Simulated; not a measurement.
# Zr5Zn3 (Zn on 38 % of the Zr sites, one arrangement): core-level shifts

Wanted: how composition and neighbours shift and broaden the core lines of Zr5Zn3 (Zn on 38 % of the Zr sites, one arrangement).

Program: an electronic-structure code. Level of theory: DFT, PBEsol, plane-wave PAW, default files, scalar-relativistic. Results are calculated unless marked as measured.

### Step 1. The starting structure

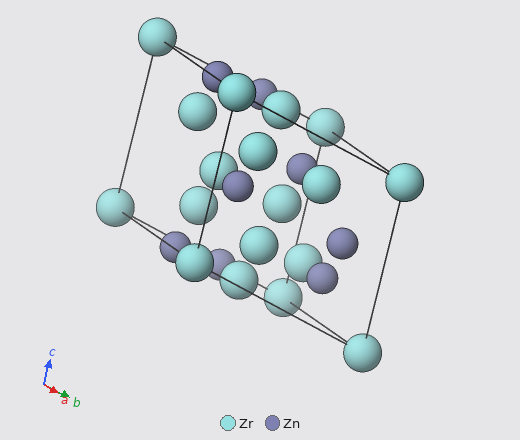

The cell as given, slightly off an axis (zirconium light teal, zinc blue). Some periodic images of atoms are drawn too.

Coordinates:

```cif
data_structure
_symmetry_space_group_name_H-M 'P 1'
_symmetry_Int_Tables_number 1
_cell_length_a 7.2679
_cell_length_b 7.2679
_cell_length_c 7.8942
_cell_angle_alpha 115.092
_cell_angle_beta 64.908
_cell_angle_gamma 85.483
_cell_volume 324.55
loop_
_atom_site_label
_atom_site_type_symbol
_atom_site_fract_x
_atom_site_fract_y
_atom_site_fract_z
_atom_site_occupancy
Zr1 Zr 0.87500 0.62500 0.75000 1
Zr2 Zr 0.37500 0.12500 0.75000 1
Zr3 Zr 0.25000 0.75000 0.50000 1
Zn4 Zn 0.75000 0.25000 0.50000 1
Zn5 Zn 0.62500 0.87500 0.25000 1
Zr6 Zr 0.12500 0.37500 0.25000 1
Zr7 Zr 0.50000 0.50000 0.00000 1
Zr8 Zr 0.00000 0.00000 0.00000 1
Zr9 Zr 0.33333 0.33333 0.50000 1
Zn10 Zn 0.83333 0.83333 0.50000 1
Zr11 Zr 0.70833 0.45833 0.25000 1
Zr12 Zr 0.20833 0.95833 0.25000 1
Zn13 Zn 0.08333 0.58333 0.00000 1
Zn14 Zn 0.58333 0.08333 0.00000 1
Zr15 Zr 0.95833 0.20833 0.75000 1
Zn16 Zn 0.45833 0.70833 0.75000 1
```

### Step 2. Relaxation

Atoms near a foreign or missing neighbour move off the ideal sites, so they are relaxed first.

File input.yaml:

```yaml
crystal:
  lattice:
    - [-4.6225775635, 2.6688464006, 4.9326575858]
    - [-4.6225775635, 2.6688464006, -4.9326575858]
    - [-3.0817183757, -5.3376928013, 4.9326575858]
  atoms:
    - { symbol: Zr, position: [0.875, 0.625, 0.75] }
    - { symbol: Zr, position: [0.375, 0.125, 0.75] }
    - { symbol: Zr, position: [0.25, 0.75, 0.5] }
    - { symbol: Zn, position: [0.75, 0.25, 0.5] }
    - { symbol: Zn, position: [0.625, 0.875, 0.25] }
    - { symbol: Zr, position: [0.125, 0.375, 0.25] }
    - { symbol: Zr, position: [0.5, 0.5, 0.0] }
    - { symbol: Zr, position: [0.0, 0.0, 0.0] }
    - { symbol: Zr, position: [0.3333333333, 0.3333333333, 0.5] }
    - { symbol: Zn, position: [0.8333333333, 0.8333333333, 0.5] }
    - { symbol: Zr, position: [0.7083333333, 0.4583333333, 0.25] }
    - { symbol: Zr, position: [0.2083333333, 0.9583333333, 0.25] }
    - { symbol: Zn, position: [0.0833333333, 0.5833333333, 0.0] }
    - { symbol: Zn, position: [0.5833333333, 0.0833333333, 0.0] }
    - { symbol: Zr, position: [0.9583333333, 0.2083333333, 0.75] }
    - { symbol: Zn, position: [0.4583333333, 0.7083333333, 0.75] }
kpoints:
  mp_grid: { grid: [4, 4, 4] }
scf:
  occupations: { method: fermi_dirac, width: 0.08 }
  n_extra_bands: 16
hamiltonian:
  xc: pbesol
  pseudopotentials: { kind: paw }
output:
  forces: true
relax:
  f_tol: 0.04
  max_steps: 35
  cell: {}
```

On the command line:

```sh
dft run input.yaml --threads 4 --pin off --max-ram 14336MiB --backend cpu --events-out ev --progress --plain --runs-dir out
```

Numbers of over 12 decimals in the logs are rounded to 6 here.

Log:

```text
scf.n_extra_bands = 16 over 96 filled bands (N_el = 192.0): the run solves 112 bands
Engine: dft, x86_64-unknown-linux-gnu
Pseudopotentials: kind: paw
Pseudopotential: Zr, paw, valence charge 12, recommended cutoff 420 eV (normal), Zr.paw
Pseudopotential: Zn, paw, valence charge 12, recommended cutoff 420 eV (normal), Zn.paw
Functional definition: PBEsol
  exchange = pbesol_x
  correlation = pbesol_c
Crystal: 16 atoms, lattice volume = 324.554 Å³
Basis set: ecut = 420 eV, 6317 PW (Γ), exchange–correlation on 100×100×108 points (8 copies of the dense FFT grid, shifted against one another)
Bands: 112, of which v1, the nominal top of the filled ones, is band 96 counted from 1 (95 counted from 0)
Symmetry: 1 space group operations
Space group: P1 (ITA 1), of the structure as read, at distance tolerance 6.9e-5 Å
k-points: 36 of 64 (time reversal used)
Non-local potential: Zr, projectors of the file, l = 0: 3, l = 1: 2, l = 2: 2, l = 3: 2
Non-local potential: Zn, projectors of the file, l = 0: 2, l = 1: 2, l = 2: 3, l = 3: 1
PAW form: soft (Blöchl's): semilocal exchange-correlation on the pseudo side does not see the compensation charge
PAW frozen core: Zr, regenerated for the run's functional, and the local potential with it (the file was generated under x = pbe(κ = 0.804, μ = 0.219515), c = pbe(β = 0.066725))
PAW frozen core: Zn, regenerated for the run's functional, and the local potential with it (the file was generated under x = pbe(κ = 0.804, μ = 0.219515), c = pbe(β = 0.066725))
PAW one-centre angular grid: Zr, 590 points (default); XC on 64 Gauss nodes
PAW one-centre angular grid: Zn, 590 points (default); XC on 64 Gauss nodes
Initial density: superposition of atomic densities (neutral atoms: chi_scale 0, normalization atom), corrected by the library's trained network
Initial wavefunctions: pseudopotential atomic-orbital guess
Functional: x = pbesol(κ = 0.804, μ = 0.123457), c = pbesol(β = 0.046)
SCF iter   1: F=—  HF=-60972.481501 eV  |F-HF|=—  |Δ(HF+E_count)|=         —  Δρ=5.30e-3  dr2=1.43e-1  ethr=1.77e-3  ⟨swp⟩=7.4  Hψ=16954  notcnv=0
preconditioner: auto → Kerker (q_TF=auto, 2.500 Å⁻¹)  [metal: Δε(μ)=0.022 eV  Ē_g=5.632 eV  σ=0.080 eV  W_gap=0.07  n_scr=78 (ndim 8)  ℏωp=21.8 eV  f_vac=0.000  D(μ)=16.09/eV (n_scr^D=144)]
SCF iter   2: F=—  HF=-60972.472554 eV  |F-HF|=—  |Δ(HF+E_count)|=   8.95e-3  Δρ=2.60e-3  dr2=2.51e-2  ethr=7.44e-5  ⟨swp⟩=2.0  Hψ=6309  notcnv=0
SCF iter   3: F=—  HF=-60972.468776 eV  |F-HF|=—  |Δ(HF+E_count)|=   3.78e-3  Δρ=1.59e-3  dr2=9.51e-3  ethr=1.31e-5  ⟨swp⟩=2.0  Hψ=5122  notcnv=0
SCF iter   4: F=—  HF=-60972.467159 eV  |F-HF|=—  |Δ(HF+E_count)|=   1.62e-3  Δρ=6.94e-4  dr2=1.44e-3  ethr=4.95e-6  ⟨swp⟩=2.0  Hψ=6055  notcnv=0
SCF iter   5: F=—  HF=-60972.466807 eV  |F-HF|=—  |Δ(HF+E_count)|=   3.52e-4  Δρ=2.03e-4  dr2=1.21e-4  ethr=7.50e-7  ⟨swp⟩=2.0  Hψ=6037  notcnv=0
SCF iter   6: F=—  HF=-60972.466786 eV  |F-HF|=—  |Δ(HF+E_count)|=   2.08e-5  Δρ=5.82e-5  dr2=3.39e-5  ethr=6.30e-8  ⟨swp⟩=3.0  Hψ=8367  notcnv=0
SCF iter   7: F=—  HF=-60972.466631 eV  |F-HF|=—  |Δ(HF+E_count)|=   1.54e-4  Δρ=2.75e-5  dr2=2.95e-6  ethr=1.76e-8  ⟨swp⟩=2.0  Hψ=6028  notcnv=0
SCF iter   8: F=—  HF=-60972.466631 eV  |F-HF|=—  |Δ(HF+E_count)|=   5.48e-8  Δρ=1.88e-5  dr2=8.84e-7  ethr=1.54e-9  ⟨swp⟩=2.0  Hψ=6060  notcnv=0
SCF iter   9: F=—  HF=-60972.466631 eV  |F-HF|=—  |Δ(HF+E_count)|=   3.00e-7  Δρ=6.89e-6  dr2=2.30e-7  ethr=4.61e-10  ⟨swp⟩=2.0  Hψ=6025  notcnv=0
SCF iter  10: F=-60972.466631 eV  HF=-60972.466631 eV  |F-HF|=1.58e-8  |Δ(HF+E_count)|=   4.60e-8  Δρ=2.15e-6  dr2=2.35e-8  ethr=5.21e-11  ⟨swp⟩=4.0  Hψ=12811  notcnv=0
SCF 1 converged in 10 iterations: F = -60972.466631 eV  dr2 = 2.35e-8
  greatest PAW one-centre occupation: 0.997 electrons in one spin orbital (limit 2), on the Zr atom at site 2 (counted from 0), in its partial waves of l = 0
relax step   1: F+E_penalty+E_count = -60972.46663107 eV  Δ(F+E_penalty+E_count) = +0.000e0 eV  max|allowed force component| = 9.411e-1 eV/Å  Δτ_max = 0.0000 Å  P = -4.053 GPa  Ω = 324.554 Å³  (10 SCF iters, dr2 threshold 1.00e-7 eV, accepted)
Crystal: 16 atoms, lattice volume = 300.526 Å³
Basis set: ecut = 420 eV, 5863 PW (Γ), exchange–correlation on 100×100×108 points (8 copies of the dense FFT grid, shifted against one another)
Initial density: handed on by an earlier stage of this run
Initial wavefunctions: those handed on with the density
iter 1 solved again at ethr=1.92e-3 eV; its pass at ethr=3.10e-3 eV (dr2=3.68e0 eV) is discarded
SCF iter   1: F=—  HF=-60973.828306 eV  |F-HF|=—  |Δ(HF+E_count)|=         —  Δρ=1.95e-2  dr2=3.70e0  ethr=1.92e-3  ⟨swp⟩=1.0  Hψ=19521  notcnv=0
preconditioner: auto → Kerker (q_TF=auto, 2.532 Å⁻¹)  [metal: Δε(μ)=0.010 eV  Ē_g=13.367 eV  σ=0.080 eV  W_gap=0.03  n_scr=78 (ndim 8)  ℏωp=28.1 eV  f_vac=0.000  D(μ)=15.86/eV (n_scr^D=150)]
SCF iter   2: F=—  HF=-60973.427127 eV  |F-HF|=—  |Δ(HF+E_count)|=   4.01e-1  Δρ=7.18e-3  dr2=4.75e-1  ethr=1.92e-3  ⟨swp⟩=2.4  Hψ=5546  notcnv=0
SCF iter   3: F=—  HF=-60973.345480 eV  |F-HF|=—  |Δ(HF+E_count)|=   8.16e-2  Δρ=5.76e-3  dr2=1.63e-1  ethr=2.47e-4  ⟨swp⟩=2.0  Hψ=7230  notcnv=0
SCF iter   4: F=—  HF=-60973.307739 eV  |F-HF|=—  |Δ(HF+E_count)|=   3.77e-2  Δρ=2.40e-3  dr2=3.10e-2  ethr=8.49e-5  ⟨swp⟩=2.0  Hψ=6590  notcnv=0
SCF iter   5: F=—  HF=-60973.301461 eV  |F-HF|=—  |Δ(HF+E_count)|=   6.28e-3  Δρ=9.67e-4  dr2=2.81e-3  ethr=1.62e-5  ⟨swp⟩=2.0  Hψ=6053  notcnv=0
SCF iter   6: F=—  HF=-60973.301171 eV  |F-HF|=—  |Δ(HF+E_count)|=   2.91e-4  Δρ=3.06e-4  dr2=7.17e-4  ethr=1.46e-6  ⟨swp⟩=2.0  Hψ=4910  notcnv=0
SCF iter   7: F=—  HF=-60973.300919 eV  |F-HF|=—  |Δ(HF+E_count)|=   2.52e-4  Δρ=1.26e-4  dr2=3.26e-5  ethr=3.73e-7  ⟨swp⟩=2.0  Hψ=6058  notcnv=0
SCF iter   8: F=—  HF=-60973.300932 eV  |F-HF|=—  |Δ(HF+E_count)|=   1.37e-5  Δρ=1.16e-4  dr2=2.69e-5  ethr=1.70e-8  ⟨swp⟩=2.0  Hψ=6086  notcnv=0
SCF iter   9: F=—  HF=-60973.300921 eV  |F-HF|=—  |Δ(HF+E_count)|=   1.10e-5  Δρ=2.09e-5  dr2=2.26e-6  ethr=1.40e-8  ⟨swp⟩=2.0  Hψ=5394  notcnv=0
SCF iter  10: F=-60973.300920 eV  HF=-60973.300921 eV  |F-HF|=8.54e-7  |Δ(HF+E_count)|=   7.48e-7  Δρ=1.04e-5  dr2=9.40e-7  ethr=8.33e-10  ⟨swp⟩=4.0  Hψ=13273  notcnv=0
SCF 2 converged in 10 iterations: F = -60973.300920 eV  dr2 = 9.40e-7
relax step   2: F+E_penalty+E_count = -60973.30091969 eV  Δ(F+E_penalty+E_count) = -8.343e-1 eV  max|allowed force component| = 4.056e-1 eV/Å  Δτ_max = 0.1964 Å  P = +2.207 GPa  Ω = 300.526 Å³  energy of the carried Pulay correction = +4.967e-3 eV  (10 SCF iters, dr2 threshold 1.60e-6 eV, accepted)
[...]
relax step   7: F+E_penalty+E_count = -60973.81122246 eV  Δ(F+E_penalty+E_count) = -1.985e-2 eV  max|allowed force component| = 6.621e-2 eV/Å  Δτ_max = 0.0400 Å  P = +0.110 GPa  Ω = 306.421 Å³  energy of the carried Pulay correction = +3.714e-3 eV  (8 SCF iters, dr2 threshold 1.24e-6 eV, accepted)
relax step   8: F+E_penalty+E_count = -60973.81437439 eV  Δ(F+E_penalty+E_count) = -3.152e-3 eV  max|allowed force component| = 2.837e-2 eV/Å  Δτ_max = 0.0268 Å  P = -0.025 GPa  Ω = 306.767 Å³  energy of the carried Pulay correction = +3.641e-3 eV  (8 SCF iters, dr2 threshold 2.74e-7 eV, accepted)
relax step   9: F+E_penalty+E_count = -60973.81495313 eV  Δ(F+E_penalty+E_count) = -5.787e-4 eV  max|allowed force component| = 2.239e-2 eV/Å  Δτ_max = 0.0110 Å  P = +0.022 GPa  Ω = 306.639 Å³  energy of the carried Pulay correction = +3.668e-3 eV  (9 SCF iters, dr2 threshold 1.65e-8 eV, accepted)
relax step  10: F+E_penalty+E_count = -60973.81515864 eV  Δ(F+E_penalty+E_count) = -2.055e-4 eV  max|allowed force component| = 1.377e-2 eV/Å  Δτ_max = 0.0110 Å  P = -0.008 GPa  Ω = 306.727 Å³  energy of the carried Pulay correction = +3.649e-3 eV  (8 SCF iters, dr2 threshold 6.53e-9 eV, accepted)
Basis set: ecut = 420 eV, 5993 PW (Γ), exchange–correlation on 100×96×108 points (8 copies of the dense FFT grid, shifted against one another)
Initial wavefunctions: pseudopotential atomic-orbital guess (no wavefunctions were taken with the density)
iter 1 solved again at ethr=3.06e-6 eV; its pass at ethr=3.10e-3 eV (dr2=5.87e-3 eV) is discarded
SCF iter   1: F=—  HF=-60973.812500 eV  |F-HF|=—  |Δ(HF+E_count)|=         —  Δρ=2.19e-4  dr2=6.44e-6  ethr=3.06e-6  ⟨swp⟩=2.1  Hψ=24694  notcnv=0
eigensolver tolerance schedule: the retry pair's looser diagonalisation over-reported the residual by 910.25 of it (diagonalisation noise at 8.84 of the residual, at the tolerance the schedule requests for it); recorded, not acted on — ethr = c·dr2/N_el stays at c = 1.0e-1
preconditioner: auto → Kerker (q_TF=auto, 2.523 Å⁻¹)  [metal: Δε(μ)=0.006 eV  Ē_g=13.494 eV  σ=0.080 eV  W_gap=0.02  n_scr=78 (ndim 8)  ℏωp=27.8 eV  f_vac=0.000  D(μ)=14.71/eV (n_scr^D=132)]
SCF iter   2: F=—  HF=-60973.812346 eV  |F-HF|=—  |Δ(HF+E_count)|=   1.54e-4  Δρ=1.41e-4  dr2=1.47e-5  ethr=3.35e-9  ⟨swp⟩=2.1  Hψ=7392  notcnv=0
SCF iter   3: F=—  HF=-60973.812348 eV  |F-HF|=—  |Δ(HF+E_count)|=   2.08e-6  Δρ=4.64e-5  dr2=3.12e-7  ethr=3.35e-9  ⟨swp⟩=2.0  Hψ=5889  notcnv=0
SCF iter   4: F=—  HF=-60973.812348 eV  |F-HF|=—  |Δ(HF+E_count)|=   7.19e-7  Δρ=5.87e-6  dr2=2.50e-8  ethr=1.62e-10  ⟨swp⟩=2.0  Hψ=6067  notcnv=0
SCF iter   5: F=—  HF=-60973.812348 eV  |F-HF|=—  |Δ(HF+E_count)|=   1.26e-7  Δρ=3.19e-6  dr2=1.40e-8  ethr=1.30e-11  ⟨swp⟩=2.0  Hψ=6067  notcnv=0
SCF iter   6: F=—  HF=-60973.812348 eV  |F-HF|=—  |Δ(HF+E_count)|=   3.69e-9  Δρ=2.17e-6  dr2=2.38e-9  ethr=7.30e-12  ⟨swp⟩=2.0  Hψ=6041  notcnv=0
SCF iter   7: F=—  HF=-60973.812348 eV  |F-HF|=—  |Δ(HF+E_count)|=  3.86e-10  Δρ=5.15e-7  dr2=2.23e-10  ethr=1.24e-12  ⟨swp⟩=2.0  Hψ=5304  notcnv=0
SCF iter   8: F=-60973.812348 eV  HF=-60973.812348 eV  |F-HF|=2.18e-11  |Δ(HF+E_count)|=  5.82e-11  Δρ=8.17e-8  dr2=1.26e-11  ethr=1.00e-12  ⟨swp⟩=4.0  Hψ=12352  notcnv=0
SCF 11 converged in 8 iterations: F = -60973.812348 eV  dr2 = 1.26e-11
relax step  11: F+E_penalty+E_count = -60973.81234790 eV  Δ(F+E_penalty+E_count) = +2.811e-3 eV  max|allowed force component| = 1.373e-2 eV/Å  Δτ_max = 0.0000 Å  P = -0.010 GPa  Ω = 306.727 Å³  stress off target by 4.77e-2 GPa  SCF on the basis re-selected at this cell (its energy is not comparable with the rows above)  (8 SCF iters)
basis re-selected at this cell: Δ(F+E_penalty+E_count) = +2.811e-3 eV, ΔP = -0.003 GPa vs the last step (what re-selecting the basis moved, of the pressure what is left beyond the Pulay correction that the steps carried, after the strain that the cell walked since its last selection, with what the two solves' SCF thresholds leave and, on support functions, any second-order correction that the steps lacked; it is no measure of the basis error at this ecutwfc). The dense FFT grid was sized anew with the basis: this SCF ran on 50×48×54 points, the steps before it on 50×50×54, so part of this shift can come from that change (see relax.cell in the input reference). [rest of the remark cut]
SCF converged after 8 iterations
Free energy (F): -60973.812348 eV
Harris-Foulkes:  -60973.812348 eV  (|F-HF|=2.18e-11)
Internal energy: -60973.500882 eV  (E = F + TS)
E sigma→0 (E₀):  -60973.656615 eV
Entropy (-TS):   -0.311466 eV (-19.467 meV/atom)
Fermi energy:    13.610695 eV
--- Per-component energies (eV) ---
  E_band       = -481.618982
  E_kinetic    = 4130.774569
  E_local      = -15665.827320  (includes V_loc(G=0)·N_el)
  E_nonlocal   = 4476.296217
  E_hartree    = 5972.560483
  E_xc         = -2430.856071
  E_vxc        = -2234.031173  (∫ρ·V_xc dr)
  E_paw        = -39712.086670  (= ΣΔE_a)
  E_vpaw       = -3133.950369  (= ΣTr[D̂ρ^β])
  E_aug_tail   = -0.001894  (compensation charges beyond the density's cutoff)
  E_ewald      = -17750.801530
  E_core_change = 6.441334  (= ΣΔE_core)
  E_smearing   = -0.311466  (= −TS)
  E_closure    = 0.000000  (closes the sum)
  Σ components = -60973.812348   (vs F -60973.812348, Δ=0.00e0)
--- Forces (eV/Å), atoms counted from 1 ---
  atom   1  Zr    -0.00653043    -0.00071218     0.00097962
  atom   2  Zr     0.00708146     0.00279057     0.00088028
  atom   3  Zr    -0.00640745     0.00527254    -0.00857734
  atom   4  Zn    -0.00318665    -0.00527018     0.00104054
  atom   5  Zn    -0.00005405     0.00232238    -0.00159804
  atom   6  Zr     0.00039778     0.00898268     0.00293955
  atom   7  Zr    -0.01282943     0.00194097     0.00744937
  atom   8  Zr     0.00593769    -0.00156035    -0.00824988
  atom   9  Zr    -0.00073307     0.00149137    -0.00159040
  atom  10  Zn    -0.00092551    -0.00107798    -0.00163955
  atom  11  Zr     0.00532893    -0.00577987    -0.00215473
  atom  12  Zr     0.00389452    -0.00116451     0.00742175
  atom  13  Zn     0.00103928    -0.00025255     0.00202376
  atom  14  Zn    -0.00716529     0.00606712     0.00331883
  atom  15  Zr     0.01372983    -0.01187295    -0.00342501
  atom  16  Zn     0.00042190    -0.00117715     0.00118151
  max |Σ_I F_I| component: 4.79e-7 eV/Å
--- Stress (GPa, compression-positive) ---
       -0.001522       0.005843      -0.030537
        0.005843      -0.005178       0.006902
       -0.030537       0.006902      -0.024788
  P = ⅓ Tr σ = -0.0105 GPa (-0.105 kbar)
--- Relaxed structure (10 steps of the walk, 10 accepted, 1 SCFs on fresh bases) ---
  F+E_penalty+E_count = -60973.81234790 eV   max|allowed force component| = 1.373e-2 eV/Å   (the final SCF, on the basis selected at the relaxed cell)
  cell:  # Å, volume = 306.7265 Å³
    - [-4.825318, 2.763351, 4.798048]
    - [-4.739407, 2.519489, -4.585595]
    - [-3.141994, -5.006405, 4.586715]
  atoms:
    - { symbol: Zr, position: [0.817422, 0.663315, 0.764293] }
    - { symbol: Zr, position: [0.430618, 0.066053, 0.741038] }
    - { symbol: Zr, position: [0.236657, 0.760920, 0.515664] }
    - { symbol: Zn, position: [0.742667, 0.259502, 0.504084] }
    - { symbol: Zn, position: [0.626567, 0.891022, 0.257834] }
    - { symbol: Zr, position: [0.105727, 0.376333, 0.263387] }
    - { symbol: Zr, position: [0.477968, 0.478480, -0.0047332] }
    - { symbol: Zr, position: [-0.016221, -0.013093, 0.031046] }
    - { symbol: Zr, position: [0.329833, 0.337870, 0.515729] }
    - { symbol: Zn, position: [0.896202, 0.834856, 0.410125] }
    - { symbol: Zr, position: [0.705716, 0.507250, 0.273392] }
    - { symbol: Zr, position: [0.272738, 0.949132, 0.209565] }
    - { symbol: Zn, position: [0.081689, 0.555831, -0.027189] }
    - { symbol: Zn, position: [0.591311, 0.125351, 0.048204] }
    - { symbol: Zr, position: [0.938762, 0.198706, 0.748638] }
    - { symbol: Zn, position: [0.429010, 0.675139, 0.748923] }
```

Run time: 14 min. Hardware: 4 threads of Intel Xeon at 2.50GHz (Skylake/Cascade Lake), shared host; peak memory 1.7 GiB.

Relaxation path:

```csv
step,energy less that of the first step (eV),largest force component (eV/Å),pressure (GPa),volume (Å³)
1,0.0000,0.9411,-4.05,324.55
2,-0.8343,0.4056,2.21,300.53
3,-1.0535,0.2628,-0.55,308.38
4,-1.2008,0.1945,-0.25,307.54
5,-1.3061,0.1101,0.09,306.54
6,-1.3247,0.1407,-0.21,307.41
7,-1.3446,0.0662,0.11,306.42
8,-1.3477,0.0284,-0.02,306.77
9,-1.3483,0.0224,0.02,306.64
10,-1.3485,0.0138,-0.01,306.73
11*,-1.3457,0.0137,-0.01,306.73
```

Relaxation steps marked * repeat the geometry before them on a plane-wave basis chosen anew for their cell, so energy and pressure can jump there.

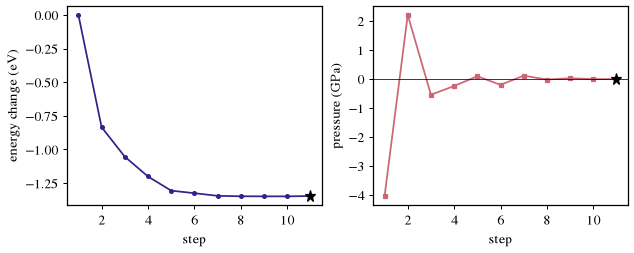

Energy and pressure along the relaxation. Stars mark steps on a basis chosen anew.

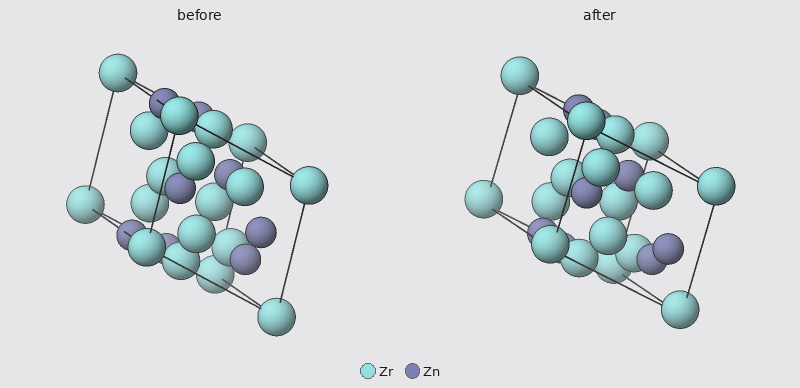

Before and after, at one scale.

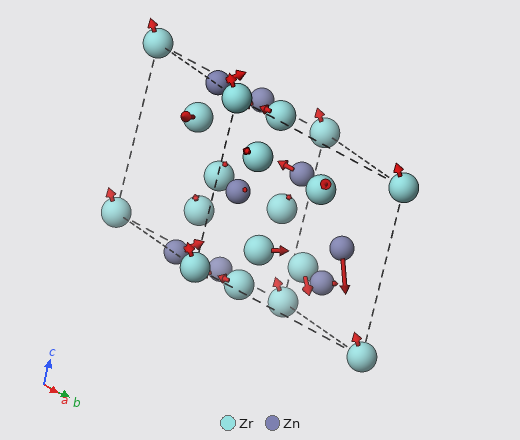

Displacements in the relaxation, exaggerated, measured against the changing cell; the longest in the cell stands for 0.64 Å. Some periodic images of atoms are drawn too.

```csv
cell as run,before,after,change
a (Å),7.268,7.344,+1.1 %
b (Å),7.268,7.060,-2.9 %
c (Å),7.894,7.482,-5.2 %
α (°),115.09,110.80,-3.7 %
β (°),64.91,64.87,-0.1 %
γ (°),85.48,81.31,-4.9 %
volume (Å³/atom),20.28,19.17,-5.5 %
```

The atoms that moved most (Å, as changes of fractional coordinates times the final cell):

```csv
atom,dx,dy,dz,length
Zn10,-0.028,0.628,-0.118,0.639
Zr2,0.039,0.050,0.496,0.500
Zr12,-0.140,0.357,0.166,0.418
Zr1,0.051,-0.134,-0.386,0.412
Zn14,-0.389,-0.113,0.067,0.411
Zn16,0.302,-0.159,0.007,0.342
Zr11,-0.293,-0.001,-0.130,0.320
Zr8,0.043,-0.233,0.125,0.268
```

This step gave:

```
free energy             : -60973.8123 eV
energy at zero smearing : -60973.6566 eV
smearing term TS        : 0.3115 eV
Fermi energy            : 13.61 eV
symmetry operations     : 1
pressure                : -0.01050 GPa
```

The relaxation ends with a largest force component of 0.014 eV/Å and a pressure of -0.01 GPa.

[end of part 1 of 3]

[Logs are printed without paths, hosts, clocks, repeated set-up lines and the standing remarks that a program may print on its own settings, such as how far it seeks lower states.]

[Hosts, paths, dates, database ids (printed as entryN), source tags and the programs' standing remarks are cut or masked in the printed files.]

[Maps of the electrostatic potential energy from the program leave out the sawtooth potential of an applied field or a dipole correction, so their vacuum need not be flat; work functions include it.]
